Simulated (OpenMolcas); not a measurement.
# One shape, several levels: H2O (water)

We compute a comparison of 6 runs (B2PLYP/pcseg-0, PBE0/pcseg-0, SVWN5/pcseg-0, r2SCAN/pcseg-0, CISD/pcseg-0, CCSD(T)/pcseg-0) of H2O (water). 

The results are computed with OpenMolcas 26.06.

## Step 1: The structure to begin with

H2O: 3 atoms, total charge 0, spin state singlet. As SMILES, `O`. The O1–H3 distance was set to 1.919 Å, away from the relaxed value. At this shape a bond of the SMILES string is far longer than usual.

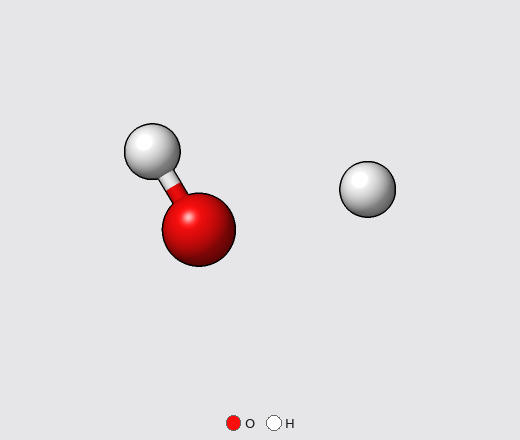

The structure, seen from a chosen angle (oxygen red, hydrogen white).

## Step 2: A single-point energy at B2PLYP/pcseg-0 (run 1)

input.xyz reads:

```xyz
3

O     -0.441594     1.148962    -0.106501
H      0.327606     1.497162     0.349399
H     -0.163800    -0.748600    -0.174700
```

job.inp reads:

```
* H2O Kohn-Sham DFT
>>> EXPORT MOLCAS_PRINT=2
&GATEWAY
BASLIB=$CurrDir
COORD=input.xyz
BASIS=pcseg-0
GROUP=NoSym
&SEWARD
GRIDINPUT
Grid=UltraFine
End of Grid
&SCF
KSDFT=B2PLYP_SCF
THRESHOLDS=1e-10 1e-07 1e-07 1e-05
PRORBITALS=1 1
&MBPT2
FROZEN=1
```

The basis set pcseg-0 is read from a file made from the Basis Set Exchange's data (not shown).

Launch:

```bash
$ export MOLCAS_MEM=1860
$ pymolcas job.inp > job.log
```

Output:

```text
--- Start Module: gateway ---
[...]
--- Stop Module: gateway /rc=_RC_ALL_IS_WELL_ ---
[...]
      Basis functions           13
[...]
--- Start Module: scf ---
[...]
       Convergence after  11 Iterations
[...]
::    Total KS-DFT energy                             -75.8706037077
[...]
      Total spin, S                                     0.0000000000
[...]
      Total electronic charge=   10.000000
      Total            charge=   -0.000000
[...]
      Dipole Moment (debye):
      Origin of the operator (angstrom)=   -0.3830    1.0623   -0.0848
                   X=  1.7822E+00               Y= -7.1861E-01               Z=  8.8076E-01           Total=  2.1139E+00
      Quadrupole Moment (debye*angstrom):
[...]
--- Stop Module: scf /rc=_RC_ALL_IS_WELL_ ---
[...]
--- Start Module: mbpt2 ---
[...]
 ###    WARNING: MP2 implementation intended for RHF references only         ###
 ###############################################################################
MBPT2 WARNING: Reference function according to RunFile:KS-DFT
I'll assume you know what you're doing and continue
WARNING!
Default frozen orbitals as non valence orbitals is overwritten by user input.
Default values:   1
[...]
       Reference weight ( Cref**2 )         =        0.84115
::    Total MBPT2 energy                              -76.1026017068
[...]
      Total MBPT2 calculations                           0.04      0.04
--- Stop Module: mbpt2 /rc=_RC_ALL_IS_WELL_ ---
[...]
```

It took 3.3 s on 1 thread of Arm Neoverse V1, shared host; peak memory 0.37 GiB.

## Step 3: A single-point energy at PBE0/pcseg-0 (run 2)

input.xyz is that of step 2.

job.input reads:

```
&GATEWAY
 BasLib
 $CurrDir
 Coord
 input.xyz
 Basis
 pcseg-0
 Group
 NoSym

&SEWARD
 GridInput
 Grid=UltraFine
 End of Grid

&SCF
 KSDFT
 PBE0
 Thresholds
 1e-10 1e-07 1e-07 1e-05
 PrOrbitals
 1 1
```

The basis set pcseg-0 is read from a file made from the Basis Set Exchange's data (not shown).

Launch:

```bash
$ export MOLCAS_MEM=1860
$ pymolcas job.input > job.log
```

Output:

```text
--- Start Module: gateway ---
[...]
--- Stop Module: gateway /rc=_RC_ALL_IS_WELL_ ---
--- Start Module: seward ---
[...]
      Basis functions           13
--- Stop Module: seward /rc=_RC_ALL_IS_WELL_ ---
--- Start Module: scf ---
[...]
       Convergence after  13 Iterations
[...]
::    Total KS-DFT energy                             -75.9352478715
[...]
      Total spin, S                                     0.0000000000
[...]
      Total electronic charge=   10.000000
      Total            charge=   -0.000000
[...]
      Dipole Moment (debye):
      Origin of the operator (angstrom)=   -0.3830    1.0623   -0.0848
                   X=  1.7468E+00               Y= -7.6622E-01               Z=  8.5613E-01           Total=  2.0908E+00
      Quadrupole Moment (debye*angstrom):
[...]
--- Stop Module: scf /rc=_RC_ALL_IS_WELL_ ---
[...]
```

Run time: 3.6 s. Hardware: 1 thread of Arm Neoverse V1, shared host; peak memory 0.37 GiB.

Run 3 isn't shown in full; the table further down has it.

## Step 4: A single-point energy at r2SCAN/pcseg-0 (run 4)

input.xyz is that of step 3.

job.input reads:

```
&GATEWAY
BasLib = $CurrDir
Coord = input.xyz
Basis = pcseg-0
Group = NoSym
&SEWARD
GridInput
Grid=UltraFine
End of Grid
&SCF
KSDFT = 2
1.0 MGGA_X_R2SCAN
1.0 MGGA_C_R2SCAN
Thresholds = 1e-10 1e-07 1e-07 1e-05
PrOrbitals = 1 1
```

The basis set pcseg-0 is read from a file made from the Basis Set Exchange's data (not shown).

Launch:

```bash
$ export MOLCAS_MEM=1860
$ pymolcas job.input > job.log
```

Output:

```text
--- Start Module: gateway ---
[...]
--- Stop Module: gateway /rc=_RC_ALL_IS_WELL_ ---
--- Start Module: seward ---
[...]
      Basis functions           13
--- Stop Module: seward /rc=_RC_ALL_IS_WELL_ ---
--- Start Module: scf ---
[...]
       Convergence after  14 Iterations
[...]
::    Total KS-DFT energy                             -75.9794975975
[...]
      Total spin, S                                     0.0000000000
[...]
      Total electronic charge=   10.000000
      Total            charge=   -0.000000
[...]
      Dipole Moment (debye):
      Origin of the operator (angstrom)=   -0.3830    1.0623   -0.0848
                   X=  1.7442E+00               Y= -7.2444E-01               Z=  8.5953E-01           Total=  2.0750E+00
      Quadrupole Moment (debye*angstrom):
[...]
--- Stop Module: scf /rc=_RC_ALL_IS_WELL_ ---
[...]
```

Run time: 4.2 s. Hardware: 1 thread of Arm Neoverse V1, shared host; peak memory 0.37 GiB.

Run 5 isn't shown in full; the table further down has it.

## Step 5: A single-point energy at CCSD(T)/pcseg-0 (run 6)

input.xyz is that of step 4.

job.input reads:

```
* H2O CCSD(T)
>>> EXPORT MOLCAS_PRINT=2

&GATEWAY
  BasLib
  $CurrDir
  Coord
  input.xyz
  Basis
  pcseg-0
  Group
  NoSym

&SEWARD

&SCF
  Thresholds
  1e-10 1e-07 1e-07 1e-05
  PrOrbitals
  1 1

&RASSCF
  FileOrb
  $Project.ScfOrb
  Spin
  1
  Nactel
  0 0 0
  Inactive
  5
  Ras2
  0
  OutOrbitals
  Canonical
  OrbListing
  Nothing

&MOTRA
  JobIph
  Frozen
  1

&CCSDT
  CCT
  Triples
  2
  Iterations
  80
  Accuracy
  1e-08
  Extrapolation
  5 4
```

The basis set pcseg-0 is read from a file made from the Basis Set Exchange's data (not shown).

Launch:

```bash
$ export MOLCAS_MEM=1860
$ pymolcas job.input > job.log
```

Output:

```text
--- Start Module: gateway ---
[...]
--- Stop Module: gateway /rc=_RC_ALL_IS_WELL_ ---
[...]
      Basis functions           13
[...]
       Convergence after  13 Iterations
[...]
::    Total SCF energy                                -75.5788012495
[...]
      Total spin, S                                     0.0000000000
[...]
      Number of active orbitals                  0
[...]
      Spin quantum number                      0.0
[...]
      Active orbitals                            0
[...]
      Number of CSFs                             1
[...]
      Number of root(s) required                 1
[...]
      Convergence after  4 iterations
[...]
      Natural orbitals and occupation numbers for root  1
      ************************************************************************************************************************
      *                                                    Final results                                                     *
      ************************************************************************************************************************
[...]
::    RASSCF root number  1 Total energy:    -75.57880125
[...]
      Total electronic charge=   10.000000
      Total            charge=   -0.000000
[...]
      Dipole Moment (debye):
      Origin of the operator (angstrom)=   -0.3830    1.0623   -0.0848
                   X=  1.8913E+00               Y= -7.9401E-01               Z=  9.3108E-01           Total=  2.2527E+00
      Quadrupole Moment (debye*angstrom):
[...]
--- Start Module: motra ---
[...]
      *** WARNING: Default frozen orbitals is overwritten by user input.
      *** Default values:   1
[...]
--- Stop Module: motra /rc=_RC_ALL_IS_WELL_ ---
--- Start Module: ccsdt ---
[...]
      Convergence after                    18  Iterations
      Total energy (diff) :     -75.77851108      -0.00000001
[...]
 METHOD                       : CCSD+T(CCSD)+<T3(1)WT1> = CCSD(T)
[...]
       CCSD     =       -75.7785110793722
[...]
--- Stop Module: ccsdt /rc=_RC_ALL_IS_WELL_ ---
[...]
```

Run time: 2.3 s. Hardware: 1 thread of Arm Neoverse V1, shared host; peak memory 0.37 GiB.

## Step 6: Overview of the runs

```csv
run,level,frozen core orbitals,integration grid,energy (Eh),dipole moment (D) of the reference,HOMO energy (eV),LUMO energy (eV),wall time
1,B2PLYP/pcseg-0,1,UltraFine,-75.933243,2.11,-9.98,-2.50,3.3 s
2,PBE0/pcseg-0,–,UltraFine,-75.935248,2.09,-8.00,-3.86,3.6 s
3,SVWN5/pcseg-0,–,UltraFine,-75.473407,2.11,-5.70,-4.79,3.3 s
4,r2SCAN/pcseg-0,–,UltraFine,-75.979498,2.08,-6.40,-4.80,4.2 s
5,CISD/pcseg-0,1,–,-75.763179,2.25,-11.55,-0.15,1.8 s
6,CCSD(T)/pcseg-0,1,–,-75.785527,2.25,-11.55,-0.15,2.3 s
```

## Step 7: Summary of results

| quantity | value |
| --- | --- |
| run 6: total energy | -75.78553 Eh |
| run 6: dipole moment (mean-field density) | 2.25 D |
| run 6: HOMO energy (Hartree–Fock orbitals) | -11.55 eV |
| run 6: LUMO energy (Hartree–Fock orbitals) | -0.15 eV |
| run 6: HOMO–LUMO gap (Hartree–Fock orbitals) | 11.40 eV |
| run 6: correlation energy (1 core orbital frozen) | -206.7 mEh |
| run 6: (T) correction | -7.02 mEh |

Over runs 1, 2, 3, 4 the dipole moment (its size) runs from 2.08 D (r2SCAN/pcseg-0) to 2.11 D (B2PLYP/pcseg-0). A double hybrid's value is that of its SCF part. Over runs 1, 2, 3, 4 the HOMO–LUMO gap runs from 0.90 eV (SVWN5/pcseg-0) to 7.48 eV (B2PLYP/pcseg-0). For B2PLYP the log adds the whole second-order term; the table takes 0.27 of it, as the functional is defined. Totals of different functionals can't be ranked against each other. In runs 1, 2, 3, 4, 5, 6 a closed-shell determinant meets a far-stretched bond, which it describes badly. All runs together took 19 s, the longest 4.2 s.
